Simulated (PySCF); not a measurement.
## Electronic structure of C5H11BO (SMILES CBOC1CCC1) in real space

Input file:

```
{"job": {"kind": "nmr", "xc": "PBE0", "basis": "pcSseg-1"}, "charge": 0, "multiplicity": 1}
C      2.563581     0.232928     0.475740
B      1.831083     0.711002    -0.854585
O      0.511280     0.802832    -0.994030
C     -0.437808     0.496939    -0.007084
C     -1.895714     0.538802    -0.499088
C     -2.140568    -0.824939     0.165502
C     -0.624498    -0.991019     0.351921
H      2.100096     0.643552     1.371681
H      3.617052     0.496705     0.493376
H      2.503002    -0.851149     0.566713
H      2.429870     1.010031    -1.821130
H     -0.269280     1.121739     0.877303
H     -1.938124     0.493511    -1.584794
H     -2.499190     1.372603    -0.148216
H     -2.672979    -0.742492     1.110520
H     -2.628702    -1.575317    -0.451621
H     -0.282437    -1.295496     1.338126
H     -0.175423    -1.633914    -0.401992
```

Run with:

```sh
OMP_NUM_THREADS=1 python probes_run.py task.json out
```

Geometry: GFN2-xTB.

These are results of PySCF, PBE0/pcSseg-1, SCF density, gas phase, non-relativistic, not measurements.

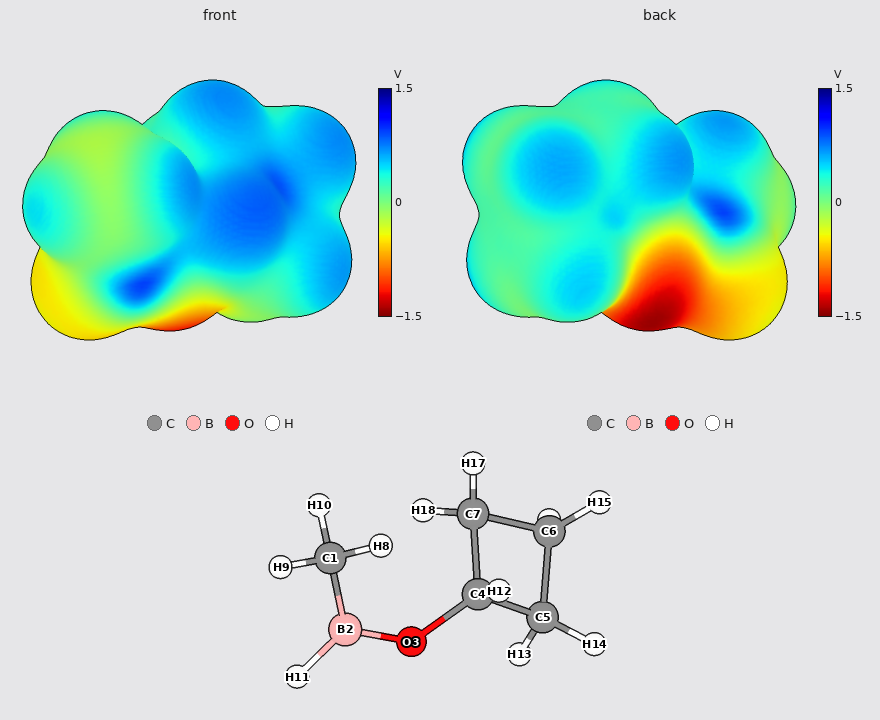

Figure 1. The electrostatic potential painted on the density surface at 0.002 e/bohr³, seen from the front and from behind; red is negative and blue positive. The bare structure is drawn below in the same view.

> Describe the electrostatic potential map.

The most negative region (about −1.4 V, or −32 kcal/mol for a unit charge) lies over O3, the most positive (about +0.9 V, or +21 kcal/mol for a unit charge) over B2, C4, C6 and H12. O3 is a likely acceptor of a hydrogen bond.

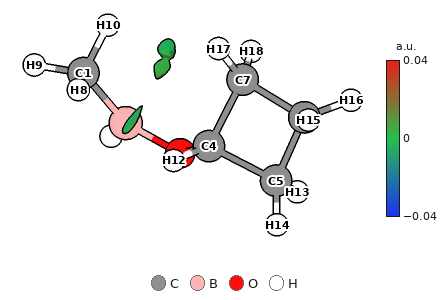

Figure 2. Non-covalent interaction (NCI) plot: the surface where the reduced density gradient is 0.5, for densities under 0.05 a.u., coloured by sign(λ₂)ρ; seen at a tilt.

> Identify the weak interactions.

- Between H12 and C4 on one side and H8 and C1 on the other: a weak contact, attractive (blue-green) on one side and crowded (olive to red) on the other
- Between C7 and H17 on one side and C1 and H10 on the other: a weak contact (green)

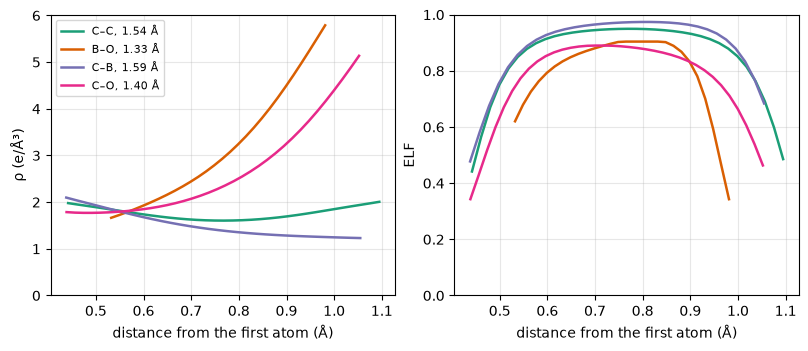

Figure 3. Electron density and electron localisation function along straight lines between neighbouring atoms. The curves leave out the atomic cores.

> What can be read from the curves?

C–C (1.54 Å): ρ is about 1.6 e/Å³ halfway; the ELF peaks at about 0.95 between the atoms (a shared electron pair).
B–O (1.33 Å): the density is about 2.2 e/Å³ at the midpoint; the ELF peaks at about 0.90 between the atoms: a polar covalent bond.
C–B (1.59 Å): ρ at the midpoint is about 1.4 e/Å³; the ELF peaks at about 1 between the atoms; a shared electron pair.
C–O (1.40 Å): ρ at the midpoint is about 2.1 e/Å³, with its minimum of 1.8 e/Å³ about 0.5 Å from C; the ELF peaks at about 0.90 between the atoms, as expected for a shared but strongly polarised pair.

Timing: the PBE0/pcSseg-1 NMR shielding run behind this (18 atoms in its input) took 28 s of wall time on one thread of Arm Neoverse V2, with a peak memory of 0.79 GiB. The host was shared with other jobs, which can slow a run.
